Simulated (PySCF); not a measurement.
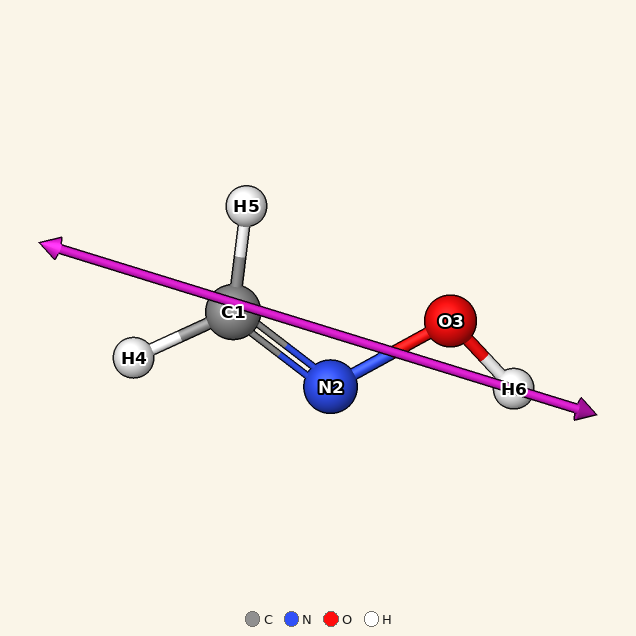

The double arrow shows the direction of the transition dipole to excited singlet state 2 (its length means nothing). The computed structure is the end point of a PBE0-D3(BJ)/def2-SVP optimisation. No frequency run is at hand to confirm it as a minimum. Properties computed with TDDFT ωB97X-D/def2-SVPD, vertical, gas phase, core orbitals frozen in the response (PySCF 2.14.0).

Question: How is the transition polarised?

Answer: In the molecular plane.

Question: Where does the transition lie, and how strong is it?

Answer: 7.00 eV (177 nm), oscillator strength 0.20, mainly HOMO → LUMO (weight 0.94); transition dipole 2.75 D.

Timing: the TDDFT wB97X-D/def2-SVPD run behind this (6 atoms in its input) took 3.1 s on one thread (processor not recorded).
